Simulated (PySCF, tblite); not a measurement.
# TcHO₄: geometry, vibrations, single-point energies

Wanted: geometry, vibrations, single-point energies for TcHO₄ (`[O]=[Tc](=[O])(=[O])[OH]`).

Computed with tblite 0.8.0 and PySCF 2.14.0 and routines of our own; the level stands in each step. Atoms count from 0.

4 further runs of the same task are left out: 4 for a known fault of the program.

### Step 1. The system as given

6 atoms, charge 0, multiplicity 1; geometry from: start built from the parent or by distance geometry.

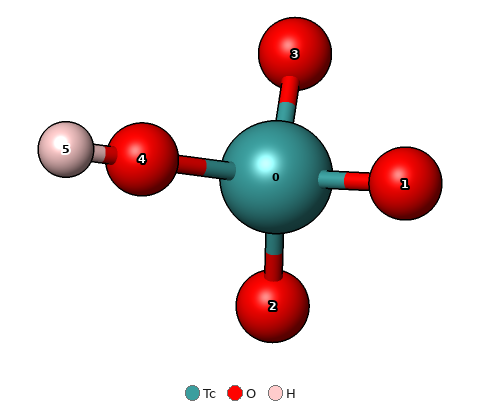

The starting geometry (technetium teal, oxygen red, hydrogen pink); sticks join atoms by distance alone.

### Step 2. Optimising the geometry with GFN2-xTB

What the job is given:

```
{"job": {"kind": "relax", "xc": "GFN2-xTB", "basis": "xTB"}, "charge": 0, "multiplicity": 1}
Tc     0.206000     0.323000     0.192900
O      0.088800     0.213700     1.813200
O      1.805200     0.437200    -0.173000
O     -0.493900     1.787100    -0.222000
O     -0.584100    -1.012700    -0.595900
H     -1.015700    -1.744400    -1.058400
```

Run with:

```sh
OMP_NUM_THREADS=1 python redox_run.py task.json out
```

This one command runs all jobs of the session in turn.

Standard output:

```text
step      E/eV     max force
  0    -530.08220    1.511
  1    -530.10608    0.613
  2    -530.10994    0.120
  3    -530.11054    0.081
  4    -530.11133    0.088
  5    -530.11151    0.063
  6    -530.11171    0.040
  7    -530.11179    0.021
  8    -530.11181    0.013
  9    -530.11182    0.012
 10    -530.11184    0.020
 11    -530.11186    0.018
 12    -530.11187    0.008
```

Relaxation path:

```
step  energy from step 0 (eV)  largest force (eV/Å)
   0                   0.0000                1.5111
   1                  -0.0239                0.6131
   2                  -0.0277                0.1203
   3                  -0.0283                0.0808
   4                  -0.0291                0.0882
   5                  -0.0293                0.0631
   6                  -0.0295                0.0400
   7                  -0.0296                0.0209
   8                  -0.0296                0.0127
   9                  -0.0296                0.0119
  10                  -0.0296                0.0197
  11                  -0.0297                0.0180
  12                  -0.0297                0.0082
```

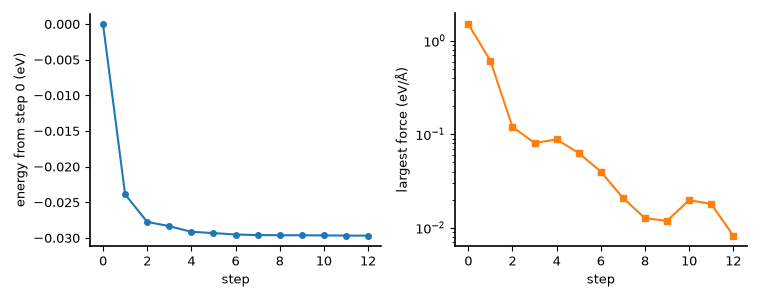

Energy and largest force along the relaxation.

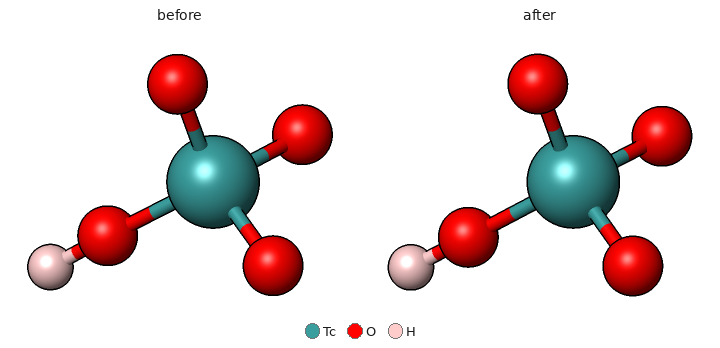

The geometry before (left) and after (right).

Distances of close pairs at the start and the end, largest changes first:

```
  bond  before (Å)  after (Å)  change (Å)
Tc0–O3       1.675      1.645      -0.030
Tc0–O1       1.628      1.645      +0.017
 O4–H5       0.967      0.956      -0.011
Tc0–O4       1.741      1.742      +0.001
Tc0–O2       1.644      1.645      +0.001
```

The next job starts from the end point, and lists it.

### Step 3. Harmonic vibrations with GFN2-xTB

What the job is given:

```
{"job": {"kind": "ir", "xc": "GFN2-xTB", "basis": "xTB"}, "charge": 0, "multiplicity": 1}
Tc     0.192624     0.329353     0.190544
O      0.093113     0.217033     1.828787
O      1.792786     0.436025    -0.176603
O     -0.481349     1.772261    -0.222580
O     -0.579664    -1.010619    -0.610558
H     -1.011265    -1.740073    -1.052737
```

Standard output:

```text
mode    cm-1     km/mol
  1     212.9      0.64
  2     213.1      0.63
  3     290.7     88.83
  4     291.4     88.76
  5     296.7     66.39
  6     332.2    147.96
  7     332.6    145.97
  8     684.0    105.09
  9     901.9     51.92
 10     951.8     89.97
 11     952.2     89.83
 12    3642.8    185.27
ZPE 54.443  H(298)-E 73.266  G(298)-E -22.303 kJ/mol  S 320.54 J/(mol K)
```

The strongest bands and the atoms that carry them (share of the mass-weighted mode):

```
cm⁻¹  km/mol                                atoms
 291    88.8            H5 56 %, O3 15 %, O4 12 %
 291    88.8   H5 54 %, O2 17 %, O1 14 %, O4 12 %
 332   148.0  O2 32 %, H5 24 %, O1 22 %, Tc0 10 %
 333   146.0  O3 35 %, H5 24 %, O1 17 %, Tc0 10 %
 684   105.1                    O4 80 %, Tc0 10 %
 952    90.0           O3 54 %, O2 24 %, Tc0 15 %
 952    89.8           O1 50 %, O2 33 %, Tc0 15 %
3643   185.3                              H5 94 %
```

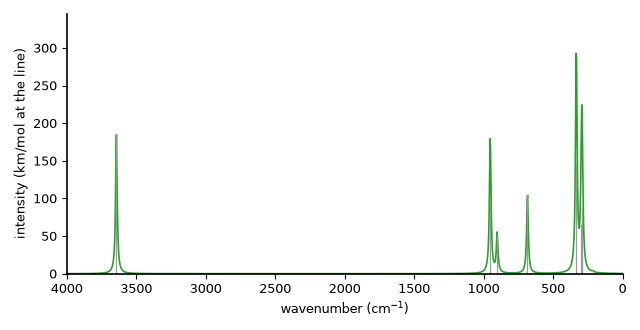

The infrared spectrum from these modes, unscaled. Lines are broadened to a width of 14 cm⁻¹ (Lorentzian).

### Step 4. Geometry optimisation at BP86-D3(BJ)/def2-SVP

The job, as its differences from that of step 3:

```diff
@@ -1,2 +1,2 @@
-{"job": {"kind": "ir", "xc": "GFN2-xTB", "basis": "xTB"}, "charge": 0, "multiplicity": 1}
+{"job": {"xc": "BP86", "basis": "def2-SVP", "d3": "d3bj", "grid": 1, "kind": "geom"}, "charge": 0, "multiplicity": 1}
 Tc     0.192624     0.329353     0.190544
```

Standard output:

```text
step   0  E = -382.29163121  max force = 0.059019
step   1  E = -382.30178022  max force = 0.030370
step   2  E = -382.30543436  max force = 0.005252
step   3  E = -382.30561593  max force = 0.001473
step   4  E = -382.30574290  max force = 0.002540
step   5  E = -382.30583588  max force = 0.003392
step   6  E = -382.30653001  max force = 0.009896
step   7  E = -382.30719319  max force = 0.006565
step   8  E = -382.30814465  max force = 0.010209
step   9  E = -382.30907884  max force = 0.008778
step  10  E = -382.31179792  max force = 0.009629
step  11  E = -382.31223616  max force = 0.013780
step  12  E = -382.31369313  max force = 0.004383
step  13  E = -382.31384024  max force = 0.001410
step  14  E = -382.31389182  max force = 0.000487
step  15  E = -382.31390243  max force = 0.000446
step  16  E = -382.31394191  max force = 0.000778
step  17  E = -382.31394341  max force = 0.000211
optimisation converged
```

Run time: 88 s. Hardware: 1 thread of Arm Neoverse V1, shared host.

Along the way:

```
step  energy from step 0 (eV)  largest force component (eV/Å)
   0                   0.0000                          3.0349
   1                  -0.2762                          1.5617
   2                  -0.3756                          0.2701
   3                  -0.3805                          0.0757
   4                  -0.3840                          0.1306
   5                  -0.3865                          0.1744
   6                  -0.4054                          0.5089
   7                  -0.4235                          0.3376
   8                  -0.4494                          0.5250
   9                  -0.4748                          0.4514
  10                  -0.5488                          0.4951
  11                  -0.5607                          0.7086
  12                  -0.6003                          0.2254
  13                  -0.6043                          0.0725
  14                  -0.6057                          0.0250
  15                  -0.6060                          0.0229
  16                  -0.6071                          0.0400
  17                  -0.6071                          0.0109
```

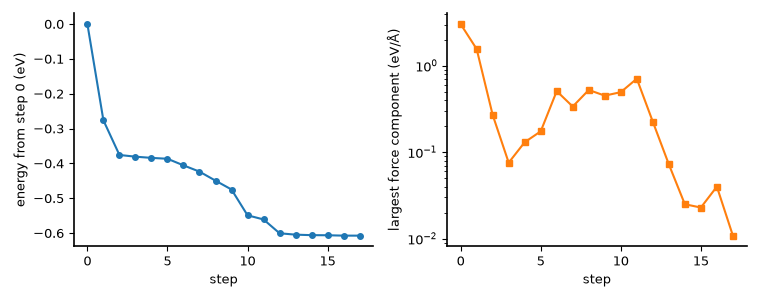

Energy and force, step by step.

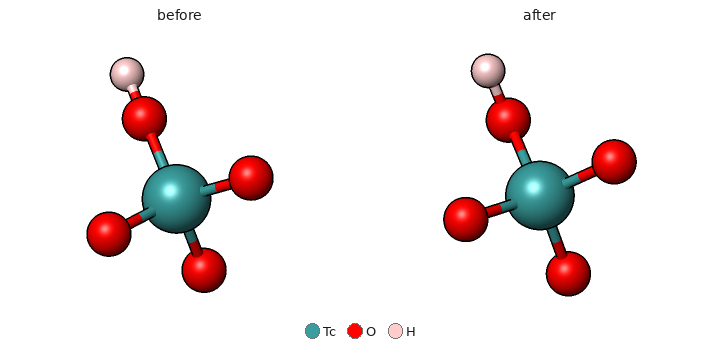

Before and after, at one scale.

Close pairs (by a distance rule), those that changed most:

```
  bond  before (Å)  after (Å)  change (Å)
Tc0–O4       1.742      1.867      +0.125
Tc0–O3       1.645      1.693      +0.048
Tc0–O1       1.645      1.693      +0.047
Tc0–O2       1.645      1.690      +0.045
 O4–H5       0.956      0.980      +0.024
```

The next job starts from the end point, and lists it.

```
                         at the end point                value
  point group (found at 0.08 Å tolerance)                   Cs
rotational constants (GHz, main isotopes)  4.108, 3.701, 3.641
                        dipole moment (D)                 2.91
```

### Step 5. Single point (TcHO4): r2SCAN-D3(BJ)/ma-def2-SVP

Geometry: BP86-D3(BJ)/def2-SVP.

What the job is given:

```
{"job": {"kind": "sp", "xc": "r2SCAN", "basis": "ma-def2-SVP", "d3": "d3bj", "grid": 3}, "charge": 0, "multiplicity": 1}
Tc     0.254193     0.325729     0.162389
O     -0.044085     0.100399     1.813159
O      1.909834     0.532458    -0.106222
O     -0.600656     1.692466    -0.356030
O     -0.282819    -1.178247    -0.804715
H     -1.217296    -1.467821    -0.743495
```

Standard output:

```text
coarse grid: 31368 points
cycle   1  E = -381.2619223208  dE = -7.563e+00  |g| = 2.065e+00  |ddm| = 4.052e+00
cycle   2  E = -373.2975072264  dE =  7.964e+00  |g| = 5.731e+00  |ddm| = 8.215e+00
cycle   3  E = -381.7138101947  dE = -8.416e+00  |g| = 1.282e+00  |ddm| = 7.943e+00
cycle   4  E = -381.9560754651  dE = -2.423e-01  |g| = 7.576e-01  |ddm| = 1.366e+00
cycle   5  E = -381.9822007652  dE = -2.613e-02  |g| = 6.773e-01  |ddm| = 9.485e-01
cycle   6  E = -382.0364927322  dE = -5.429e-02  |g| = 4.515e-01  |ddm| = 7.147e-01
cycle   7  E = -382.0787038735  dE = -4.221e-02  |g| = 3.177e-02  |ddm| = 3.260e-01
cycle   8  E = -382.0789090320  dE = -2.052e-04  |g| = 1.606e-02  |ddm| = 4.817e-02
cycle   9  E = -382.0788899074  dE =  1.912e-05  |g| = 1.958e-02  |ddm| = 2.062e-02
cycle  10  E = -382.0789688391  dE = -7.893e-05  |g| = 3.472e-03  |ddm| = 1.430e-02
cycle  11  E = -382.0789710029  dE = -2.164e-06  |g| = 1.293e-03  |ddm| = 3.605e-03
final grid: 88312 points
cycle  12  E = -382.0780725168  dE =  1.630e-05  |g| = 1.010e-02  |ddm| = 8.533e-03
cycle  13  E = -382.0776420349  dE =  4.305e-04  |g| = 4.889e-02  |ddm| = 3.693e-02
cycle  14  E = -382.0780896321  dE = -4.476e-04  |g| = 2.749e-03  |ddm| = 3.245e-02
cycle  15  E = -382.0780896413  dE = -9.245e-09  |g| = 2.767e-03  |ddm| = 3.411e-03
cycle  16  E = -382.0780912414  dE = -1.600e-06  |g| = 5.978e-05  |ddm| = 1.929e-03
cycle  17  E = -382.0780912412  dE =  1.357e-10  |g| = 6.139e-05  |ddm| = 8.115e-05
converged SCF energy = -382.0780912412
```

Run time: 11 s. Hardware: 1 thread of Arm Neoverse V1, shared host.

### Step 6. Single point (TcHO₄+ (doublet)): r2SCAN-D3(BJ)/ma-def2-SVP

Geometry: BP86-D3(BJ)/def2-SVP, that of another charge or spin state.

What the job is given:

```
{"job": {"kind": "sp", "xc": "r2SCAN", "basis": "ma-def2-SVP", "d3": "d3bj", "grid": 3}, "charge": 1, "multiplicity": 2}
Tc     0.254193     0.325729     0.162389
O     -0.044085     0.100399     1.813159
O      1.909834     0.532458    -0.106222
O     -0.600656     1.692466    -0.356030
O     -0.282819    -1.178247    -0.804715
H     -1.217296    -1.467821    -0.743495
```

Standard output:

```text
final grid: 88312 points
cycle   1  E = -381.6396649413  dE =  2.581e-09  |g| = 7.891e-05  |ddm| = 6.852e-05
converged SCF energy = -381.6396649413
```

It took 5.5 min on 1 thread of Arm Neoverse V1, shared host.

### Step 7. Optimising the geometry with GFN2-xTB

This step treats TcHO4+ (doublet).

What the job is given:

```
{"job": {"kind": "relax", "xc": "GFN2-xTB", "basis": "xTB"}, "charge": 1, "multiplicity": 2}
Tc     0.270400     0.319600     0.157100
O     -0.054800     0.109100     1.790100
O      1.927300     0.524800    -0.103000
O     -0.603100     1.707100    -0.376600
O     -0.286000    -1.182100    -0.793400
H     -1.228300    -1.469500    -0.752300
```

Standard output:

```text
step      E/eV     max force
  0    -512.36613    2.350
  1    -512.56325    2.037
  2    -512.74894    1.903
  3    -512.80986    0.737
  4    -512.84417    0.863
  5    -512.88943    1.034
  6    -512.96500    2.179
  7    -513.00999    0.764
  8    -513.03390    0.538
  9    -513.06119    0.748
 10    -513.08085    0.726
 11    -513.10788    0.439
 12    -513.11449    0.272
 13    -513.11767    0.257
 14    -513.12261    0.180
 15    -513.12602    0.159
 16    -513.12828    0.203
 17    -513.13041    0.228
 18    -513.13271    0.200
 19    -513.13483    0.128
 20    -513.13563    0.049
 21    -513.13577    0.038
 22    -513.13588    0.051
 23    -513.13605    0.065
 24    -513.13622    0.055
 25    -513.13630    0.022
 26    -513.13632    0.004
```

Relaxation path:

```
step  energy from step 0 (eV)  largest force (eV/Å)
   0                   0.0000                2.3498
   1                  -0.1971                2.0369
   2                  -0.3828                1.9033
   3                  -0.4437                0.7374
   4                  -0.4780                0.8632
   5                  -0.5233                1.0344
   6                  -0.5989                2.1787
   7                  -0.6439                0.7639
   8                  -0.6678                0.5377
   9                  -0.6951                0.7477
  10                  -0.7147                0.7263
  11                  -0.7418                0.4388
  12                  -0.7484                0.2719
  13                  -0.7515                0.2567
  14                  -0.7565                0.1804
  15                  -0.7599                0.1586
  16                  -0.7622                0.2034
  17                  -0.7643                0.2277
  18                  -0.7666                0.2000
  19                  -0.7687                0.1280
  20                  -0.7695                0.0490
  21                  -0.7696                0.0380
  22                  -0.7698                0.0505
  23                  -0.7699                0.0655
  24                  -0.7701                0.0549
  25                  -0.7702                0.0222
  26                  -0.7702                0.0036
```

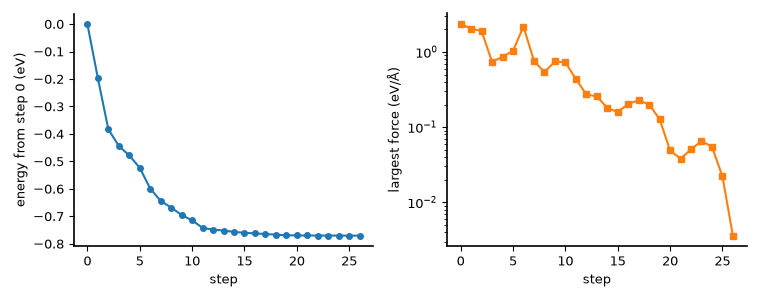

Energy and largest force along the relaxation.

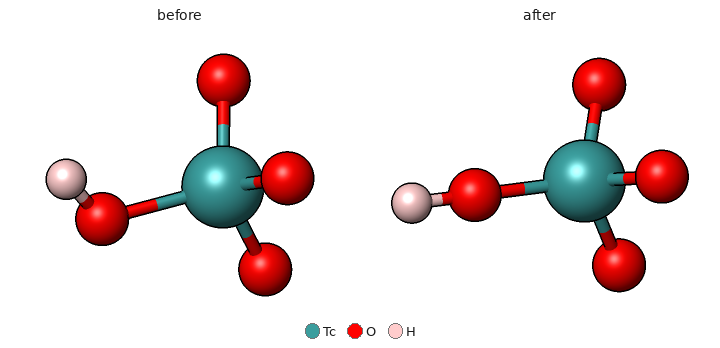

Before and after, at one scale.

Distances of close pairs at the start and the end, largest changes first:

```
  bond  before (Å)  after (Å)  change (Å)
Tc0–O4       1.862      1.693      -0.170
Tc0–O3       1.724      1.653      -0.072
Tc0–O2       1.690      1.653      -0.037
Tc0–O1       1.678      1.653      -0.026
 O4–H5       0.986      0.973      -0.013
```

The end geometry stands in the next job.

### Step 8. Vibrational analysis with GFN2-xTB

What the job is given:

```
{"job": {"kind": "ir", "xc": "GFN2-xTB", "basis": "xTB"}, "charge": 1, "multiplicity": 2}
Tc     0.180051     0.311928     0.166729
O      0.059348     0.266846     1.814246
O      1.797886     0.422473    -0.151531
O     -0.455295     1.770978    -0.278979
O     -0.564047    -1.003541    -0.595336
H     -0.992527    -1.759718    -1.033192
```

Standard output:

```text
mode    cm-1     km/mol
  1     204.2      1.05
  2     204.2      1.08
  3     228.7      7.26
  4     228.8      7.27
  5     277.6     39.59
  6     574.8    212.05
  7     574.8    209.71
  8     772.8     27.64
  9     839.8     16.67
 10     840.0     16.85
 11     886.6     53.98
 12    3371.0    531.39
ZPE 53.852  H(298)-E 72.219  G(298)-E -24.581 kJ/mol  S 324.67 J/(mol K)
```

Which atoms move in the most intense modes:

```
cm⁻¹  km/mol                                atoms
 278    39.6  O1 25 %, O3 25 %, O2 25 %, Tc0 22 %
 575   212.1                     H5 84 %, O4 14 %
 575   209.7                     H5 84 %, O4 14 %
 773    27.6                              O4 69 %
 840    16.7           O3 55 %, O1 21 %, Tc0 15 %
 840    16.9           O2 48 %, O1 35 %, Tc0 15 %
 887    54.0   O1 24 %, O2 24 %, O3 24 %, O4 13 %
3371   531.4                              H5 94 %
```

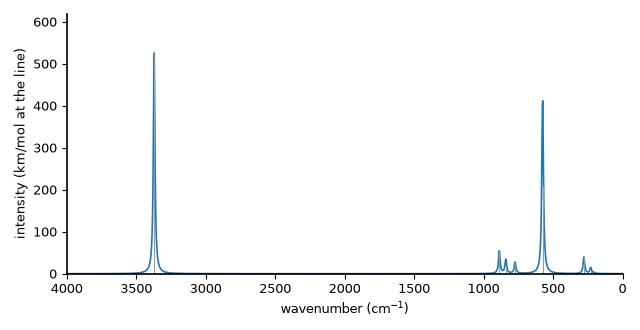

The infrared spectrum from these modes, unscaled. Lines are broadened to a width of 14 cm⁻¹ (Lorentzian).

### Step 9. Relaxing the molecule at BP86-D3(BJ)/def2-SVP

This step treats TcHO₄+ (doublet).

The job, as its differences from that of step 8:

```diff
@@ -1,2 +1,2 @@
-{"job": {"kind": "ir", "xc": "GFN2-xTB", "basis": "xTB"}, "charge": 1, "multiplicity": 2}
+{"job": {"xc": "BP86", "basis": "def2-SVP", "d3": "d3bj", "grid": 1, "kind": "geom"}, "charge": 1, "multiplicity": 2}
 Tc     0.180051     0.311928     0.166729
```

Standard output:

```text
step   0  E = -381.86935476  max force = 0.070758
step   1  E = -381.88346680  max force = 0.029716
step   2  E = -381.88746162  max force = 0.006307
step   3  E = -381.88764268  max force = 0.000774
step   4  E = -381.88764849  max force = 0.000308
optimisation converged
```

Wall time 70 s (1 thread of Arm Neoverse V1, shared host).

The steps of the relaxation:

```
step  energy from step 0 (eV)  largest force component (eV/Å)
   0                   0.0000                          3.6385
   1                  -0.3840                          1.5281
   2                  -0.4927                          0.3243
   3                  -0.4976                          0.0398
   4                  -0.4978                          0.0158
```

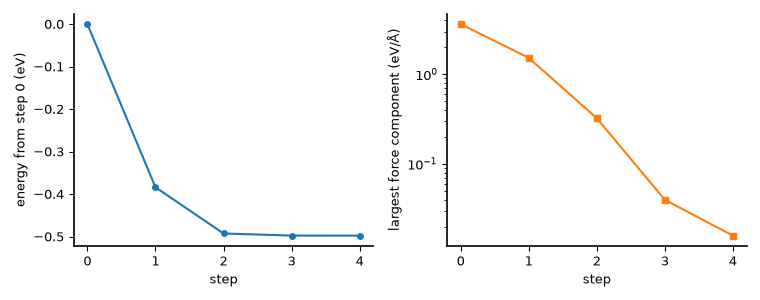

Energy and largest force along the relaxation.

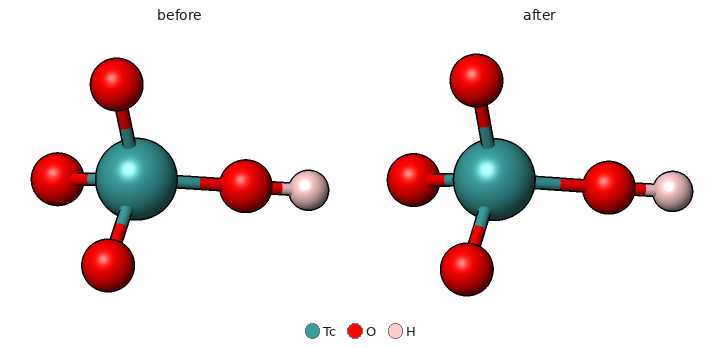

The geometry before (left) and after (right).

Close pairs (by a distance rule), those that changed most:

```
  bond  before (Å)  after (Å)  change (Å)
Tc0–O4       1.693      1.776      +0.083
Tc0–O2       1.653      1.714      +0.061
Tc0–O3       1.653      1.713      +0.060
Tc0–O1       1.653      1.712      +0.059
 O4–H5       0.973      0.987      +0.014
```

The final coordinates are the input of the step that follows.

```
                         at the end point                value
  point group (found at 0.08 Å tolerance)                  C3v
rotational constants (GHz, main isotopes)  4.195, 3.646, 3.643
                                     ⟨S²⟩                0.775
```

### Step 10. Single point (TcHO4): r2SCAN-D3(BJ)/ma-def2-SVP

Geometry: BP86-D3(BJ)/def2-SVP, that of another charge or spin state.

What the job is given:

```
{"job": {"kind": "sp", "xc": "r2SCAN", "basis": "ma-def2-SVP", "d3": "d3bj", "grid": 3}, "charge": 0, "multiplicity": 1}
Tc     0.192859     0.335935     0.181075
O      0.052501     0.249391     1.884795
O      1.868446     0.435564    -0.163810
O     -0.488550     1.834811    -0.290572
O     -0.584223    -1.040959    -0.628137
H     -1.018073    -1.810634    -1.068339
```

Standard output:

```text
coarse grid: 31368 points
cycle   1  E = -381.2259841416  dE = -7.535e+00  |g| = 2.083e+00  |ddm| = 4.120e+00
cycle   2  E = -371.1900729377  dE =  1.004e+01  |g| = 6.059e+00  |ddm| = 1.105e+01
cycle   3  E = -381.1871390899  dE = -9.997e+00  |g| = 1.978e+00  |ddm| = 1.081e+01
cycle   4  E = -381.9431398581  dE = -7.560e-01  |g| = 7.475e-01  |ddm| = 1.727e+00
cycle   5  E = -382.0498704422  dE = -1.067e-01  |g| = 2.728e-01  |ddm| = 8.795e-01
cycle   6  E = -382.0525552323  dE = -2.685e-03  |g| = 2.570e-01  |ddm| = 3.941e-01
cycle   7  E = -382.0606454940  dE = -8.090e-03  |g| = 1.690e-01  |ddm| = 2.763e-01
cycle   8  E = -382.0665149652  dE = -5.869e-03  |g| = 2.869e-02  |ddm| = 1.204e-01
cycle   9  E = -382.0666139855  dE = -9.902e-05  |g| = 2.017e-02  |ddm| = 2.077e-02
cycle  10  E = -382.0666201478  dE = -6.162e-06  |g| = 1.895e-02  |ddm| = 2.655e-02
cycle  11  E = -382.0666976550  dE = -7.751e-05  |g| = 1.817e-03  |ddm| = 1.411e-02
cycle  12  E = -382.0666983962  dE = -7.413e-07  |g| = 2.268e-04  |ddm| = 1.710e-03
final grid: 88312 points
cycle  13  E = -382.0661815006  dE =  3.336e-06  |g| = 5.279e-03  |ddm| = 5.799e-03
cycle  14  E = -382.0660963163  dE =  8.518e-05  |g| = 2.213e-02  |ddm| = 1.639e-02
cycle  15  E = -382.0661831291  dE = -8.681e-05  |g| = 4.033e-03  |ddm| = 1.576e-02
cycle  16  E = -382.0661861601  dE = -3.031e-06  |g| = 1.122e-03  |ddm| = 3.128e-03
cycle  17  E = -382.0661863571  dE = -1.970e-07  |g| = 6.414e-04  |ddm| = 1.173e-03
cycle  18  E = -382.0661864434  dE = -8.624e-08  |g| = 4.403e-05  |ddm| = 4.576e-04
cycle  19  E = -382.0661864439  dE = -4.942e-10  |g| = 2.420e-06  |ddm| = 4.214e-05
converged SCF energy = -382.0661864439
```

Run time: 12 s. Hardware: 1 thread of Arm Neoverse V1, shared host.

### Step 11. Single point (TcHO₄+ (doublet)): r2SCAN-D3(BJ)/ma-def2-SVP

Geometry: BP86-D3(BJ)/def2-SVP.

What the job is given:

```
{"job": {"kind": "sp", "xc": "r2SCAN", "basis": "ma-def2-SVP", "d3": "d3bj", "grid": 3}, "charge": 1, "multiplicity": 2}
Tc     0.192859     0.335935     0.181075
O      0.052501     0.249391     1.884795
O      1.868446     0.435564    -0.163810
O     -0.488550     1.834811    -0.290572
O     -0.584223    -1.040959    -0.628137
H     -1.018073    -1.810634    -1.068339
```

Standard output:

```text
final grid: 88312 points
cycle   1  E = -381.6440019595  dE =  5.479e-09  |g| = 1.147e-04  |ddm| = 1.068e-04
cycle   2  E = -381.6440016413  dE =  3.182e-07  |g| = 8.654e-04  |ddm| = 7.795e-04
cycle   3  E = -381.6440019600  dE = -3.187e-07  |g| = 1.085e-04  |ddm| = 7.206e-04
cycle   4  E = -381.6440019652  dE = -5.217e-09  |g| = 1.136e-05  |ddm| = 8.490e-05
converged SCF energy = -381.6440019652
```

It took 3.4 min on 1 thread of Arm Neoverse V1, shared host.

(Part 1 of 2 ends here.)
